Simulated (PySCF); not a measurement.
**Single-point calculation of CH₂F₃Si (charge +1)**

System: CH₂F₃Si, charge +1.
Method: CASSCF/6-31G*, RHF (PySCF 2.14.0).

The geometry is that of the parent species in another charge or spin state. The geometry comes from this level: PBE0-D4/def2-TZVP.

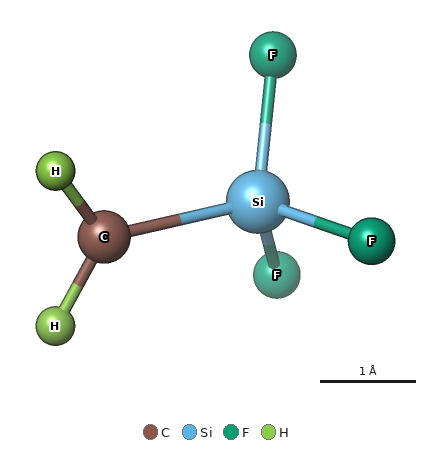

Figure 1. The structure as given in the input (ball-and-stick view, seen at a tilt). Bond lengths as drawn: C–H 1.08 Å, C–Si 1.81 Å and F–Si 1.58 Å.

**Results in brief**

- outcome: converged
- total energy: −626.117678 hartree
- SCF energy: −626.064006 hartree
- CASSCF energy: −626.117678 hartree
- correlation energy: −0.053671 hartree
- basis functions: 78
- HOMO of the SCF reference: −22.85 eV
- LUMO of the SCF reference: −8.74 eV
- hardware: 1 thread of Arm Neoverse V1, 24 GiB of memory available, shared host
- wall time: 17 s
- peak memory: 0.27 GiB

**Notes**

The record of the run, not the program, notes: dipole of an ion depends on the origin.

**The input (job.py)**
```python
import numpy
from pyscf import gto, scf, mp, mcscf

molecule = gto.M(
    atom='''
C     -0.691800     0.401700     0.763500
Si     0.442900    -0.260900    -0.483500
F      0.009400     0.178500    -1.934200
F      0.495400    -1.838000    -0.481100
F      1.916900     0.241300    -0.236600
H     -1.731100     0.616200     0.542200
H     -0.380400     0.593100     1.784100
''',
    verbose=3,
    charge=1,
    max_memory=1860,
    basis='6-31g*',
)

hf = molecule.RHF()
hf.conv_tol = 1e-10
hf.kernel()
if not hf.converged:
    hf = hf.newton().run(hf.mo_coeff, hf.mo_occ)

pt = mp.MP2(scf.addons.convert_to_uhf(hf)).run()
noons, natorbs = mcscf.addons.make_natural_orbitals(pt)
print('natural occupations', numpy.round(noons[:40], 4))
cas = mcscf.CASSCF(hf, 7, 6)
cas.fix_spin_(ss=0.0)
cas.natorb = True
cas.kernel(natorbs)
e_tot = cas.e_tot
print('E = %.10f Eh' % e_tot)
```

Launched with:
```bash
OMP_NUM_THREADS=1 python job.py
```

**The program's output**
```
converged SCF energy = -626.064006208337
E(UMP2) = -626.764120883721  E_corr = -0.700114675384128
E(SCS-UMP2) = -626.741469523433  E_corr = -0.677463315095416
natural occupations [2.     1.9999 1.9999 1.9999 1.9999 1.9998 1.9995 1.9995 1.9995 1.9906
 1.9902 1.9902 1.9818 1.9774 1.9763 1.9756 1.9748 1.9747 1.9725 1.9719
 1.9714 1.969  1.9688 1.9683 0.033  0.0287 0.0273 0.0261 0.0197 0.019
 0.0146 0.0146 0.0132 0.0127 0.0109 0.0087 0.0087 0.0083 0.008  0.0075]
CASSCF energy = -626.117677608625
CASCI E = -626.117677608625  E(CI) = -12.0789845465049  S^2 = 0.0000000
E = -626.1176776086 Eh
```

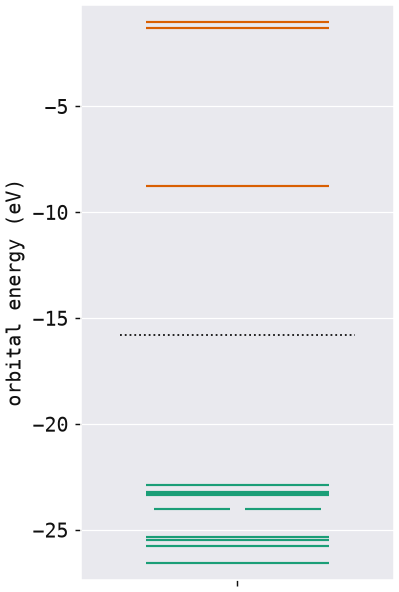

Figure 2. Orbital energies near the frontier (SCF reference); the dotted line parts filled from empty levels, and levels within 0.02 eV of each other stand side by side. Highest filled −22.85 eV, lowest empty −8.74 eV, 14.11 eV apart.
